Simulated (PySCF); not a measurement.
# NMR shielding calculation of Si3H7BrO2

System: Si3H7BrO2, SMILES [SiH3]O[SiH2]O[SiH2]Br.
Method: GIAO PW91/pcSseg-1 NMR shielding, non-relativistic, IEF-PCM tetrahydrofuran (PySCF 2.14.0).

The geometry comes from this level: GFN2-xTB. It belongs to a series of runs on one base structure; here: solvent tetrahydrofuran; PW91/pcSseg-1; damp 0.1. Figures and captions count atoms from 1; the log counts them from 0 in places.

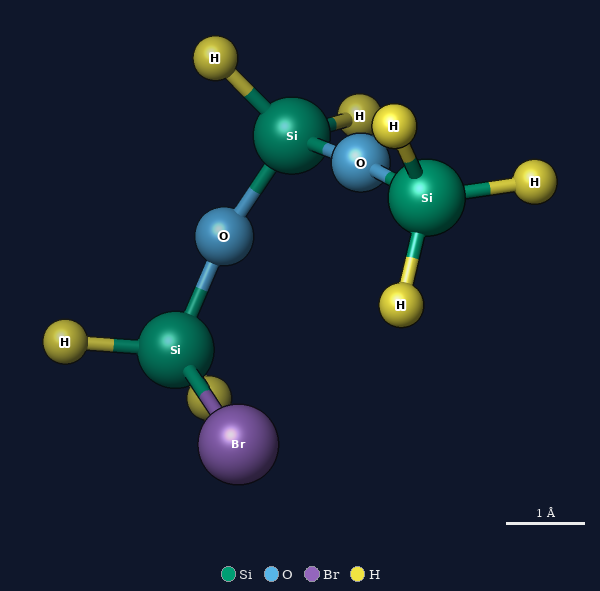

The structure as given in the input (ball-and-stick view, seen at a tilt).

## Input file
```
{"job": {"kind": "nmr", "xc": "PW91", "basis": "pcSseg-1", "solvent": "tetrahydrofuran", "pop": true, "scf": {"damp": 0.1}}, "charge": 0, "multiplicity": 1}
Si     2.325190     0.331471    -0.909330
O      1.277195    -0.247088     0.197881
Si     0.166048    -0.786808     1.215617
O     -1.313643    -0.357212     0.691110
Si    -2.518488     0.266356    -0.155941
Br    -1.716849     1.281691    -1.932262
H      1.552846     1.018489    -1.935972
H      3.209493     1.217517    -0.152669
H      3.033251    -0.849082    -1.404024
H      0.160352    -2.239829     1.185370
H      0.321939    -0.103589     2.488907
H     -3.342052    -0.823472    -0.645175
H     -3.159670     1.292044     0.645514
```

The first line tells a small driver script what to run in PySCF; the rest is the geometry in Å.

Run on 1 CPU thread, shared host.

Launched with:
```bash
OMP_NUM_THREADS=1 python <driver script> task.json out
```

## Log
```
damping 0.10 in the first 6 cycles
final grid: 108872 points
cycle   1  E = -3596.9514122309  dE = -4.445e-01  |g| = 1.484e+00  |ddm| = 3.575e+00
cycle   2  E = -3596.1396670382  dE =  8.117e-01  |g| = 2.390e+00  |ddm| = 3.144e+00
cycle   3  E = -3594.9317583866  dE =  1.208e+00  |g| = 3.766e+00  |ddm| = 4.053e+00
cycle   4  E = -3583.6292739714  dE =  1.130e+01  |g| = 5.630e+00  |ddm| = 2.313e+01
cycle   5  E = -3550.3131246621  dE =  3.332e+01  |g| = 1.348e+01  |ddm| = 2.573e+01
cycle   6  E = -3507.8241277558  dE =  4.249e+01  |g| = 1.228e+01  |ddm| = 2.803e+01
cycle   7  E = -3041.9763397690  dE =  4.658e+02  |g| = 2.823e+01  |ddm| = 4.527e+01
cycle   8  E = -3548.1523561359  dE = -5.062e+02  |g| = 1.181e+01  |ddm| = 3.317e+01
cycle   9  E = -3583.3968804463  dE = -3.524e+01  |g| = 7.256e+00  |ddm| = 1.853e+01
cycle  10  E = -3587.3730137189  dE = -3.976e+00  |g| = 3.979e+00  |ddm| = 1.919e+01
cycle  11  E = -3577.9809165419  dE =  9.392e+00  |g| = 5.256e+00  |ddm| = 1.622e+01
cycle  12  E = -3596.6609546817  dE = -1.868e+01  |g| = 1.738e+00  |ddm| = 1.263e+01
cycle  13  E = -3597.0304268816  dE = -3.695e-01  |g| = 9.965e-01  |ddm| = 1.556e+00
cycle  14  E = -3597.1847393348  dE = -1.543e-01  |g| = 4.198e-01  |ddm| = 1.108e+00
cycle  15  E = -3597.2205898338  dE = -3.585e-02  |g| = 1.814e-01  |ddm| = 4.463e-01
cycle  16  E = -3597.2256758296  dE = -5.086e-03  |g| = 1.093e-01  |ddm| = 1.859e-01
cycle  17  E = -3597.2277378360  dE = -2.062e-03  |g| = 2.865e-02  |ddm| = 1.055e-01
cycle  18  E = -3597.2279248689  dE = -1.870e-04  |g| = 1.202e-02  |ddm| = 4.619e-02
cycle  19  E = -3597.2279621334  dE = -3.726e-05  |g| = 1.769e-03  |ddm| = 1.494e-02
cycle  20  E = -3597.2279628727  dE = -7.393e-07  |g| = 4.115e-04  |ddm| = 2.190e-03
cycle  21  E = -3597.2279629198  dE = -4.706e-08  |g| = 8.965e-05  |ddm| = 6.728e-04
cycle  22  E = -3597.2279629210  dE = -1.231e-09  |g| = 1.958e-05  |ddm| = 9.956e-05
cycle  23  E = -3597.2279629210  dE = -5.730e-11  |g| = 3.317e-06  |ddm| = 2.118e-05
converged SCF energy = -3597.2279629210

GIAO shielding tensors (ppm)
atom      isotropic    diamagn.    paramagn.     s11        s22        s33       span
  0 Si     375.363     881.337    -505.974    339.547    342.719    443.822    104.275
  1 O      282.706     397.431    -114.724    209.649    270.631    367.839    158.190
  2 Si     385.609     882.099    -496.490    375.108    387.628    394.090     18.982
  3 O      233.167     399.461    -166.294    172.120    188.705    338.678    166.558
  4 Si     360.102     880.517    -520.415    331.341    354.004    394.960     63.619
  5 Br    2497.596    3128.530    -630.933   2058.205   2662.252   2772.332    714.127
  6 H       26.030      31.147      -5.118     21.177     27.806     29.106      7.929
  7 H       26.206      29.101      -2.895     22.814     24.360     31.445      8.631
  8 H       26.203      29.072      -2.869     22.824     24.352     31.433      8.610
  9 H       26.346      29.767      -3.421     22.615     24.182     32.240      9.626
 10 H       26.345      29.837      -3.492     22.616     24.179     32.239      9.623
 11 H       25.561      27.890      -2.329     20.838     23.958     31.887     11.049
 12 H       25.554      27.965      -2.411     20.834     23.953     31.876     11.042
```

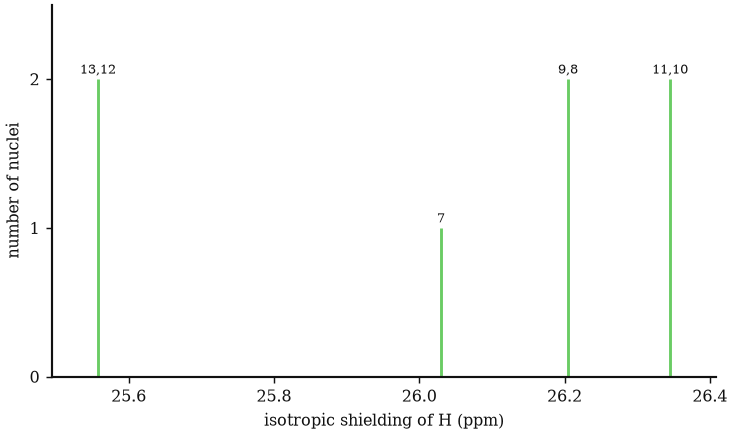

Isotropic shieldings of the hydrogen nuclei in this fixed geometry, labelled by atom number; shielding grows to the right, so chemical shift grows to the left. The least shielded is H13 (25.6 ppm), the most shielded H10 (26.3 ppm).

## Results in brief

```tsv
quantity	value
outcome	converged
total energy	−3597.227963 hartree
HOMO	−6.98 eV
LUMO	−0.53 eV
dipole moment	1.07 D
isotropic shielding, Si	360.1 to 385.6 ppm
isotropic shielding, O	233.2 to 282.7 ppm
isotropic shielding, Br	2497.6 ppm
isotropic shielding, H	25.6 to 26.3 ppm
wall time	48 s
peak memory	0.93 GiB
```

## Notes

Settings chosen away from the usual ones: solvent tetrahydrofuran; PW91/pcSseg-1; damp 0.1. Spin–orbit coupling is left out, which matters for the heavy atoms.

Hardware: one thread of Arm Neoverse N1. The machine was shared with other jobs.
